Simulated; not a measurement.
# MoSe2/WSe2: short-period superlattices, part 2 of 5

Wanted: band edges and complex bands along the stacking of MoSe2/WSe2. The crystals are MoSe2 2H layers and WSe2 2H layers, on a common net of side 3.3 Å (+0.0 % and +0.0 % against typed lattice constants near PBE's). Layer spacings come from each crystal relaxed along the normal on that net, and the joins take the mean spacing. The stacks are then relaxed. The first steps treat the bulk crystals alone.

PBE+D3(BJ) DFT, plane waves, PAW files (the session's first sound run).

So far, gap on path (eV): step 3 (band edges, crystal MoSe2 2H layers) 0.722.

**4. Relaxing along the normal, crystal WSe2 2H layers**

This step: PBE+D3(BJ) DFT, plane waves, PAW files.

System of this step: WSe2. It takes space group P6_3/mmc (No. 194, hexagonal). Conventional cell: a = 3.300 Å, b = 3.300 Å, c = 13.050 Å, α = 90.00°, β = 90.00°, γ = 120.00°. Nearest to Se lie 3 W at 2.54 Å. Nearest to W lie 6 Se at 2.54 Å. Farther neighbours and most contacts between anions are not listed.

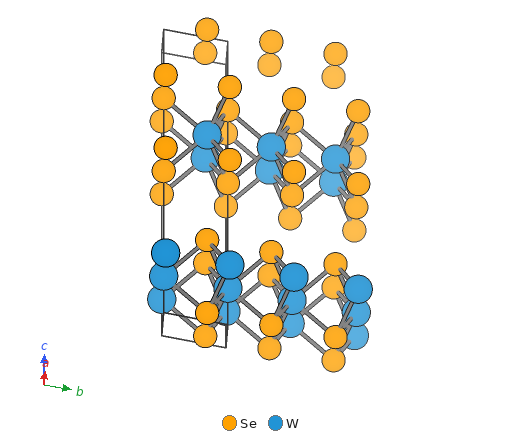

The cell of this step (selenium orange, tungsten blue). Bonds to atoms that aren't drawn are left out. 2×3×1 cells are drawn. Some periodic images of atoms are drawn too.

The crystal is held to the common net and relaxed along the normal.

File input.yaml:

```yaml
crystal:
  lattice:
    - [3.3, 0.0, 0.0]
    - [-1.65, 2.8578838325, 0.0]
    - [0.0, 0.0, 13.05]
  atoms:
    - { symbol: Se, position: [0.3333333333, 0.6666666667, 0.0] }
    - { symbol: W, position: [0.0, 0.0, 0.1287356322] }
    - { symbol: Se, position: [0.3333333333, 0.6666666667, 0.2574712644] }
    - { symbol: Se, position: [0.0, 0.0, 0.5] }
    - { symbol: W, position: [0.3333333333, 0.6666666667, 0.6287356322] }
    - { symbol: Se, position: [0.0, 0.0, 0.7574712644] }
kpoints:
  mp_grid: { grid: [8, 8, 2] }
scf:
  occupations: { method: fixed }
  max_iter: 120
hamiltonian:
  xc: pbe
  dispersion: d3bj
output: {}
relax:
  f_tol: 0.01
  max_steps: 40
  cell: { fix: [a, b, angles] }
```

The run is started by

```console
$ dft run input.yaml --threads 8 --pin off --max-ram 20480MiB --backend cpu --events-out ev --progress --plain --runs-dir out
```

Numbers of over 12 decimals in the logs are rounded to 6 here.

Log:

```text
[...]
Crystal: 6 atoms, lattice volume = 123.075 Å³
Basis set: ecut = 420 eV, 2455 PW (Γ), exchange–correlation on 48×48×180 points (8 copies of the dense FFT grid, shifted against one another)
Bands: 56, of which v1, the nominal top of the filled ones, is band 46 counted from 1 (45 counted from 0)
Symmetry: 24 space group operations
[...]
k-points: 20 of 128
[...]
SCF iter   1: F=—  HF=-42651.979678 eV  |F-HF|=—  |Δ(HF+E_count)|=         —  Δρ=4.29e-3  dr2=5.32e-3  ethr=1.77e-3  ⟨swp⟩=4.9  Hψ=3485  notcnv=0  defer=136
[...]
SCF iter   7: F=-42651.992710 eV  HF=-42651.992710 eV  |F-HF|=4.43e-9  |Δ(HF+E_count)|=   9.02e-8  Δρ=3.18e-6  dr2=1.92e-8  ethr=1.09e-10  ⟨swp⟩=4.0  Hψ=3882  notcnv=0
SCF 1 converged in 7 iterations: F = -42651.992710 eV  dr2 = 1.92e-8
[...]
relax step   1: F+E_penalty+E_count = -42651.99271009 eV  Δ(F+E_penalty+E_count) = +0.000e0 eV  max|allowed force component| = 2.625e-4 eV/Å  Δτ_max = 0.0000 Å  P = -1.503 GPa  Ω = 123.075 Å³  fix = [a, b, alpha, beta, gamma]  reactions: a -1.644, b -1.644 GPa  (7 SCF iters, dr2 threshold 1.00e-7 eV, accepted)
Crystal: 6 atoms, lattice volume = 118.598 Å³
Basis set: ecut = 420 eV, 2347 PW (Γ), exchange–correlation on 48×48×180 points (8 copies of the dense FFT grid, shifted against one another)
[...]
SCF iter   7: F=-42651.998865 eV  HF=-42651.998865 eV  |F-HF|=2.41e-8  |Δ(HF+E_count)|=   1.23e-6  Δρ=7.31e-6  dr2=8.93e-8  ethr=6.52e-10  ⟨swp⟩=5.0  Hψ=3963  notcnv=0
SCF 2 converged in 7 iterations: F = -42651.998865 eV  dr2 = 8.93e-8
[...]
relax step   2: F+E_penalty+E_count = -42651.99886489 eV  Δ(F+E_penalty+E_count) = -6.155e-3 eV  max|allowed force component| = 6.717e-2 eV/Å  Δτ_max = 0.0603 Å  P = -0.793 GPa  Ω = 118.598 Å³  energy of the carried Pulay correction = +8.380e-4 eV  fix = [a, b, alpha, beta, gamma]  reactions: a -1.471, b -1.471 GPa  (7 SCF iters, dr2 threshold 6.00e-7 eV, accepted)
Crystal: 6 atoms, lattice volume = 120.506 Å³
Basis set: ecut = 420 eV, 2395 PW (Γ), exchange–correlation on 48×48×180 points (8 copies of the dense FFT grid, shifted against one another)
[...]
SCF iter   7: F=-42652.000244 eV  HF=-42652.000244 eV  |F-HF|=4.99e-8  |Δ(HF+E_count)|=   1.90e-7  Δρ=7.69e-6  dr2=7.42e-8  ethr=6.52e-10  ⟨swp⟩=5.0  Hψ=3916  notcnv=0
SCF 3 converged in 7 iterations: F = -42652.000244 eV  dr2 = 7.42e-8
relax step   3: F+E_penalty+E_count = -42652.00024400 eV  Δ(F+E_penalty+E_count) = -1.379e-3 eV  max|allowed force component| = 1.978e-1 eV/Å  Δτ_max = 0.0388 Å  P = -0.088 GPa  Ω = 120.506 Å³  energy of the carried Pulay correction = +4.773e-4 eV  fix = [a, b, alpha, beta, gamma]  reactions: a -0.862, b -0.862 GPa  (7 SCF iters, dr2 threshold 6.00e-7 eV, accepted)
[...]
relax step   4: F+E_penalty+E_count = -42652.00457407 eV  Δ(F+E_penalty+E_count) = -4.330e-3 eV  max|allowed force component| = 2.805e-3 eV/Å  Δτ_max = 0.0131 Å  P = -0.991 GPa  Ω = 120.349 Å³  energy of the carried Pulay correction = +5.068e-4 eV  fix = [a, b, alpha, beta, gamma]  reactions: a -1.467, b -1.467 GPa  (5 SCF iters, dr2 threshold 6.00e-7 eV, accepted)
[...]
SCF iter   7: F=-42652.004086 eV  HF=-42652.004086 eV  |F-HF|=2.91e-11  |Δ(HF+E_count)|=  1.02e-10  Δρ=5.34e-8  dr2=5.66e-12  ethr=1.00e-12  ⟨swp⟩=4.2  Hψ=3613  notcnv=0
SCF 5 converged in 7 iterations: F = -42652.004086 eV  dr2 = 5.66e-12
relax step   5: F+E_penalty+E_count = -42652.00408624 eV  Δ(F+E_penalty+E_count) = +4.878e-4 eV  max|allowed force component| = 2.712e-3 eV/Å  Δτ_max = 0.0000 Å  P = -0.991 GPa  Ω = 120.349 Å³  fix = [a, b, alpha, beta, gamma]  reactions: a -1.466, b -1.466 GPa  stress off target by 4.22e-2 GPa on what of the cell is left free  SCF on the basis re-selected at this cell (its energy is not comparable with the rows above)  (7 SCF iters)
[...]
SCF converged after 7 iterations
Free energy (F): -42652.004086 eV
[...]
Internal energy: -42652.004086 eV  (E = F + TS)
E sigma→0 (E₀):  -42652.004086 eV
Fermi energy:    13.204072 eV
[...]
--- Forces (eV/Å), atoms counted from 1 ---
  atom   1  Se     0.00000000    -0.00000000     0.00271201
  atom   2  W      0.00000000     0.00000000     0.00000000
  atom   3  Se    -0.00000000    -0.00000000    -0.00271201
  atom   4  Se     0.00000000     0.00000000     0.00271201
  atom   5  W      0.00000000    -0.00000000     0.00000000
  atom   6  Se    -0.00000000     0.00000000    -0.00271201
  max |Σ_I F_I| component: 1.39e-17 eV/Å
--- Stress (GPa, compression-positive) ---
       -1.465991       0.000000       0.000000
        0.000000      -1.465991       0.000000
        0.000000       0.000000      -0.042209
  P = ⅓ Tr σ = -0.9914 GPa (-9.914 kbar)
--- Relaxed structure (4 steps of the walk, 4 accepted, 1 SCFs on fresh bases) ---
[...]
cell:  # Å, volume = 120.3487 Å³
    - [3.300000, 0, 0.0]
    - [-1.650000, 2.857884, 0.0]
    - [0.0, 0.0, 12.760943]
  atoms:
    - { symbol: Se, position: [0.333333, 0.666667, -0.00265329] }
    - { symbol: W, position: [9.251858539620026e-18, -5.0885221963063406e-17, 0.1287356322] }
    - { symbol: Se, position: [0.333333, 0.666667, 0.260125] }
    - { symbol: Se, position: [9.251858539620026e-18, -5.0885221963063406e-17, 0.497347] }
    - { symbol: W, position: [0.333333, 0.666667, 0.628736] }
    - { symbol: Se, position: [9.251858539620026e-18, -5.0885221963063406e-17, 0.760125] }
```

Elapsed: 8.6 s, on 8 threads of Arm Neoverse N1, shared host; peak memory 0.68 GiB.

Step by step:

| step | energy less that of the first step (eV) | largest force component (eV/Å) | pressure (GPa) | volume (Å³) |
| --- | --- | --- | --- | --- |
| 1 | 0.0000 | 0.0003 | -1.50 | 123.07 |
| 2 | -0.0062 | 0.0672 | -0.79 | 118.60 |
| 3 | -0.0075 | 0.1978 | -0.09 | 120.51 |
| 4 | -0.0119 | 0.0028 | -0.99 | 120.35 |
| 5* | -0.0114 | 0.0027 | -0.99 | 120.35 |

Relaxation steps marked * repeat the geometry before them on a plane-wave basis chosen anew for their cell, so energy and pressure can jump there.

The run keeps the 24 symmetry operations that it works with, so distortions that break them were not tested.

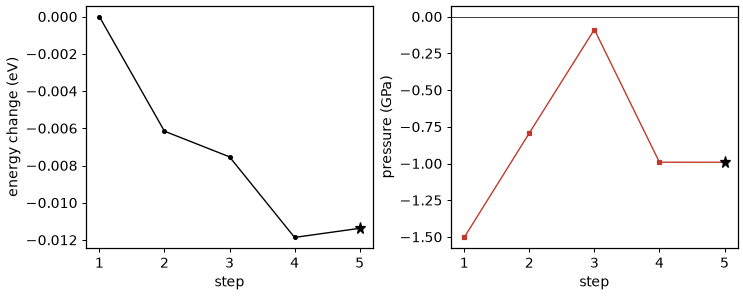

Energy and pressure along the relaxation. Stars mark steps on a basis chosen anew.

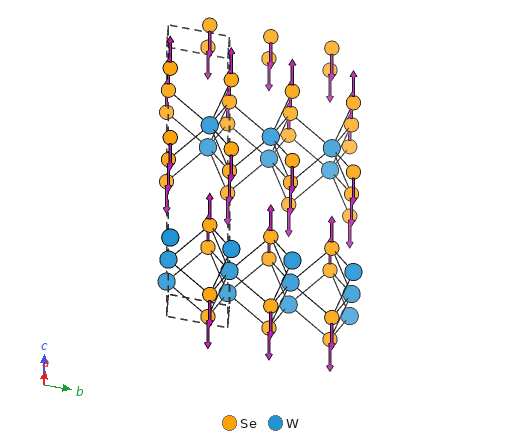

Displacements in the relaxation, exaggerated, measured against the changing cell; the longest in the cell stands for 0.03 Å. Bonds to atoms that aren't drawn are left out. 2×3×1 cells are drawn. Some periodic images of atoms are drawn too.

| conventional cell, symmetrised | before | after | change |
| --- | --- | --- | --- |
| a (Å) | 3.300 | 3.300 | +0.0 % |
| b (Å) | 3.300 | 3.300 | +0.0 % |
| c (Å) | 13.050 | 12.761 | -2.2 % |
| volume (Å³/atom) | 20.51 | 20.06 | -2.2 % |

The atoms that moved most (Å, as changes of fractional coordinates times the final cell):

| atom | dx | dy | dz | length |
| --- | --- | --- | --- | --- |
| Se3 | 0.000 | 0.000 | 0.034 | 0.034 |
| Se6 | 0.000 | 0.000 | 0.034 | 0.034 |
| Se4 | 0.000 | 0.000 | -0.034 | 0.034 |
| Se1 | 0.000 | 0.000 | -0.034 | 0.034 |

Final coordinates:

```xyz
6
Lattice="3.3000 0.0000 0.0000 -1.6500 2.8579 0.0000 0.0000 0.0000 12.7609" Properties=species:S:1:pos:R:3 pbc="T T T"
Se    0.0000    1.9053   -0.0339
W     0.0000    0.0000    1.6428
Se    0.0000    1.9053    3.3194
Se    0.0000    0.0000    6.3466
W     0.0000    1.9053    8.0233
Se    0.0000    0.0000    9.6999
```

Numbers from this step:

| Property | Result |
| --- | --- |
| free energy | -42652.0041 eV |
| Fermi energy | 13.20 eV |
| pressure | -0.9914 GPa |

The relaxation ends with a largest force component of 0.0027 eV/Å.

**5. Band edges, crystal WSe2 2H layers**

This step: PBE DFT, plane waves, PAW files.

The band edges of the next crystal.

File input.yaml:

```yaml
crystal:
  lattice:
    - [3.3, 0.0, 0.0]
    - [-1.65, 2.8578838325, 0.0]
    - [0.0, 0.0, 12.7609431423]
  atoms:
    - { symbol: Se, position: [0.3333333333, 0.6666666667, -0.002653287] }
    - { symbol: W, position: [0.0, 0.0, 0.1287356322] }
    - { symbol: Se, position: [0.3333333333, 0.6666666667, 0.2601245514] }
    - { symbol: Se, position: [0.0, 0.0, 0.497346713] }
    - { symbol: W, position: [0.3333333333, 0.6666666667, 0.6287356322] }
    - { symbol: Se, position: [0.0, 0.0, 0.7601245514] }
kpoints:
  mp_grid: { grid: [8, 8, 2] }
  band_path: { path: [VBM, CBM], npoints: 24 }
scf:
  occupations: { method: fixed }
  max_iter: 120
hamiltonian:
  xc: pbe
output:
  eigenvalues: true
checkpoint:
  write: WSe2.run
  compress: false
  write_wavefunctions: false
```

Log:

```text
[...]
Crystal: 6 atoms, lattice volume = 120.349 Å³
Basis set: ecut = 420 eV, 2371 PW (Γ)
Bands: 56, of which v1, the nominal top of the filled ones, is band 46 counted from 1 (45 counted from 0)
Symmetry: 24 space group operations
[...]
k-points: 20 of 128
[...]
SCF iter   1: F=—  HF=-42649.168455 eV  |F-HF|=—  |Δ(HF+E_count)|=         —  Δρ=4.35e-3  dr2=7.66e-3  ethr=1.77e-3  ⟨swp⟩=4.9  Hψ=3557  notcnv=0  defer=131
[...]
SCF iter   6: F=-42649.181114 eV  HF=-42649.181114 eV  |F-HF|=6.39e-9  |Δ(HF+E_count)|=   1.64e-6  Δρ=6.08e-6  dr2=6.15e-8  ethr=1.09e-10  ⟨swp⟩=7.8  Hψ=4467  notcnv=0
SCF 1 converged in 6 iterations: F = -42649.181114 eV  dr2 = 6.15e-8
[...]
SCF converged after 6 iterations
Free energy (F): -42649.181114 eV
[...]
Internal energy: -42649.181114 eV  (E = F + TS)
E sigma→0 (E₀):  -42649.181114 eV
Fermi energy:    13.204156 eV
[...]
--- Band table (eV; the first three rows and the last of 20) ---
  k-point 0: bands = [... 42 lower, 11.6500, 12.0552, 12.2705, 13.2042, 15.7377, 15.7377, 15.7988, 15.7988, ... 6 higher]
  k-point 1: bands = [... 42 lower, 11.6139, 11.6139, 13.0120, 13.0120, 15.7383, 15.7383, 15.7383, 15.7383, ... 6 higher]
  k-point 2: bands = [... 42 lower, 11.4811, 12.0934, 12.3328, 12.7762, 15.1461, 15.3949, 15.4963, 15.5683, ... 6 higher]
  k-point 19: bands = [... 42 lower, 10.4937, 10.4937, 12.6519, 12.6519, 14.6678, 14.6678, 15.6403, 15.6403, ... 6 higher]
```

Wall time 8.9 s (8 threads); peak memory 0.63 GiB; 62 s of CPU time.

Numbers from this step:

```
free energy         : -42649.1811 eV
gap on the k-mesh   : 0.9994 eV
gap on path         : 0.8642 eV, by band count; negative where bands overlap
edge places on path : 0, 0.6892 1/A along the path
```

Electronic bands along the path, in eV, zero at the Fermi level (highest filled level under fixed occupations); v1 is the highest filled band, c1 the lowest empty one:

| point | v4 | v3 | v2 | v1 | c1 | c2 | c3 | c4 |
| --- | --- | --- | --- | --- | --- | --- | --- | --- |
| VBM | -1.55 | -1.15 | -0.93 | 0.00 | 2.53 | 2.53 | 2.59 | 2.59 |
| CBM | -1.77 | -1.71 | -1.17 | -1.13 | 0.86 | 1.84 | 1.99 | 2.00 |

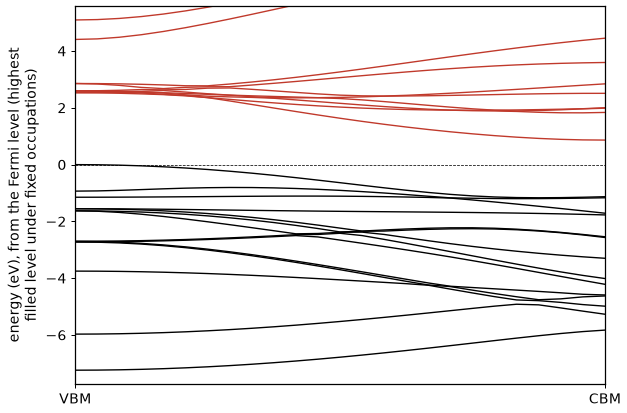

Electronic bands along the path; lines of filled and empty bands in two colours.

The searched edges give 0.864 eV, under the 0.999 eV of the mesh, which misses an edge.

**6. Relaxation, stack MoSe2 6 / WSe2 6, atomic layers of each crystal 6×6**

This step: PBE+D3(BJ) DFT, plane waves, PAW files.

System of this step: MoSe2 (6) / WSe2 (6). The cell holds 12 atoms: 8 Se, 2 Mo and 2 W. Cell: a = 3.300 Å, b = 3.300 Å, c = 25.460 Å, α = 90.0°, β = 90.0°, γ = 120.0°. Regions: 0: MoSe2, 6 atoms (4 Se and 2 Mo); 1: WSe2, 6 atoms (4 Se and 2 W). The structure's axis is c.

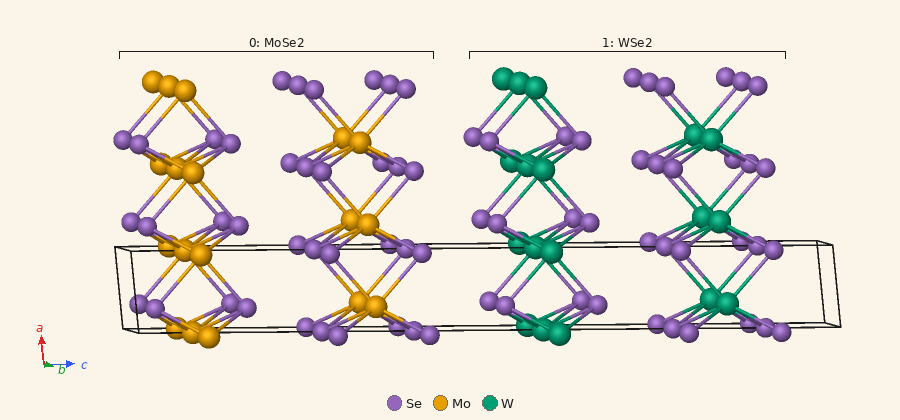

The cell of this step (selenium purple, molybdenum orange, tungsten teal). Bonds to atoms that aren't drawn are left out. 3×2×1 cells are drawn. Some periodic images of atoms are drawn too.

The stack is relaxed at a fixed cell, since the spacings at the joins were only estimated. The total length stays as laid.

File input.yaml:

```yaml
crystal:
  lattice:
    - [3.3, 0.0, 0.0]
    - [-1.65, 2.8578838325, 0.0]
    - [0.0, 0.0, 25.4604074296]
  atoms:
    - { symbol: Se, position: [0.3333333333, 0.6666666667, 0.0] }
    - { symbol: Mo, position: [0.0, 0.0, 0.0654394313] }
    - { symbol: Se, position: [0.3333333333, 0.6666666667, 0.1308788626] }
    - { symbol: Se, position: [0.0, 0.0, 0.2493963288] }
    - { symbol: Mo, position: [0.3333333333, 0.6666666667, 0.3148357601] }
    - { symbol: Se, position: [0.0, 0.0, 0.3802751914] }
    - { symbol: Se, position: [0.3333333333, 0.6666666667, 0.4989826691] }
    - { symbol: W, position: [0.0, 0.0, 0.5648357601] }
    - { symbol: Se, position: [0.3333333333, 0.6666666667, 0.6306888511] }
    - { symbol: Se, position: [0.0, 0.0, 0.7495863403] }
    - { symbol: W, position: [0.3333333333, 0.6666666667, 0.8154394313] }
    - { symbol: Se, position: [0.0, 0.0, 0.8812925223] }
kpoints:
  mp_grid: { grid: [8, 8, 2] }
scf:
  occupations: { method: fixed }
  max_iter: 120
hamiltonian:
  xc: pbe
  dispersion: d3bj
output:
  eigenvalues: false
  forces: true
relax:
  f_tol: 0.02
  max_steps: 40
```

Log:

```text
settings of this run that can trade accuracy for cost: output.eigenvalues: false. Do not mix this run's numbers with those of runs without the same settings; the input reference describes each key
[...]
Crystal: 12 atoms, lattice volume = 240.118 Å³
Basis set: ecut = 420 eV, 4765 PW (Γ), exchange–correlation on 48×48×360 points (8 copies of the dense FFT grid, shifted against one another)
Bands: 111, of which v1, the nominal top of the filled ones, is band 92 counted from 1 (91 counted from 0)
Symmetry: 12 space group operations
[...]
k-points: 20 of 128
[...]
SCF iter   1: F=—  HF=-74447.149784 eV  |F-HF|=—  |Δ(HF+E_count)|=         —  Δρ=4.74e-3  dr2=5.37e-2  ethr=1.77e-3  ⟨swp⟩=4.8  Hψ=6588  notcnv=0  defer=289
[...]
SCF iter   7: F=-74447.169760 eV  HF=-74447.169760 eV  |F-HF|=3.05e-7  |Δ(HF+E_count)|=   2.63e-6  Δρ=1.63e-5  dr2=7.49e-7  ethr=5.43e-9  ⟨swp⟩=4.0  Hψ=7379  notcnv=0
SCF 1 converged in 7 iterations: F = -74447.169760 eV  dr2 = 7.49e-7
[...]
relax step   1: F+E_penalty+E_count = -74447.16976045 eV  Δ(F+E_penalty+E_count) = +0.000e0 eV  max|allowed force component| = 7.735e-3 eV/Å  Δτ_max = 0.0000 Å  (7 SCF iters, dr2 threshold 1.00e-5 eV, accepted)
[...]
SCF iter   4: F=-74447.169761 eV  HF=-74447.169761 eV  |F-HF|=3.83e-9  |Δ(HF+E_count)|=   8.05e-8  Δρ=1.00e-6  dr2=6.43e-9  ethr=5.43e-11  ⟨swp⟩=4.0  Hψ=7309  notcnv=0
SCF 2 converged in 4 iterations: F = -74447.169761 eV  dr2 = 6.43e-9
relax step   2: F+E_penalty+E_count = -74447.16976078 eV  Δ(F+E_penalty+E_count) = -3.278e-7 eV  max|allowed force component| = 7.732e-3 eV/Å  Δτ_max = 0.0000 Å  (4 SCF iters, accepted)
SCF converged after 4 iterations
Free energy (F): -74447.169761 eV
[...]
Internal energy: -74447.169761 eV  (E = F + TS)
E sigma→0 (E₀):  -74447.169761 eV
Fermi energy:    12.961983 eV
[...]
--- Forces (eV/Å), atoms counted from 1 ---
  atom   1  Se     0.00000000    -0.00000000     0.00773217
  atom   2  Mo     0.00000000    -0.00000000    -0.00482061
  atom   3  Se     0.00000000    -0.00000000    -0.00233307
  atom   4  Se     0.00000000     0.00000000     0.00233307
  atom   5  Mo     0.00000000     0.00000000     0.00482061
  atom   6  Se     0.00000000     0.00000000    -0.00773217
  atom   7  Se    -0.00000000    -0.00000000    -0.00302946
  atom   8  W      0.00000000     0.00000000     0.00457945
  atom   9  Se     0.00000000    -0.00000000    -0.00168798
  atom  10  Se     0.00000000     0.00000000     0.00168798
  atom  11  W      0.00000000    -0.00000000    -0.00457945
  atom  12  Se     0.00000000     0.00000000     0.00302946
  max |Σ_I F_I| component: 1.73e-18 eV/Å
--- Relaxed structure (2 steps of the walk, 2 accepted, 0 SCFs on fresh bases) ---
  F+E_penalty+E_count = -74447.16976078 eV   max|allowed force component| = 7.732e-3 eV/Å
  atoms:
    - { symbol: Se, position: [0.333333, 0.666667, 0.0] }
    - { symbol: Mo, position: [9.251858539620026e-18, -5.0885221963063406e-17, 0.0654394313] }
    - { symbol: Se, position: [0.333333, 0.666667, 0.1308788626] }
    - { symbol: Se, position: [9.251858539620026e-18, -5.0885221963063406e-17, 0.2493963288] }
    - { symbol: Mo, position: [0.333333, 0.666667, 0.314836] }
[...]
- { symbol: Se, position: [0.333333, 0.666667, 0.4989826691] }
[...]
- { symbol: Se, position: [0.333333, 0.666667, 0.6306888511] }
[...]
- { symbol: W, position: [0.333333, 0.666667, 0.8154394313] }
[...]
```

Elapsed: 9.3 s, on 8 threads; peak memory 1.5 GiB; 70 s of CPU time.

No atom moved by 0.005 Å in the relaxation.

This step gave:

```yaml
free_energy: -74447.1698 eV
fermi_energy: 12.96 eV
```

The largest force component on a free atom ends at 0.0077 eV/Å.

[end of part 2 of 5]

[Logs are printed without paths, hosts, clocks, repeated set-up lines and the standing remarks that a program may print on its own settings, such as how far it seeks lower states.]

[Hosts, paths, dates, database ids (printed as entryN), source tags and the programs' standing remarks are cut or masked in the printed files.]
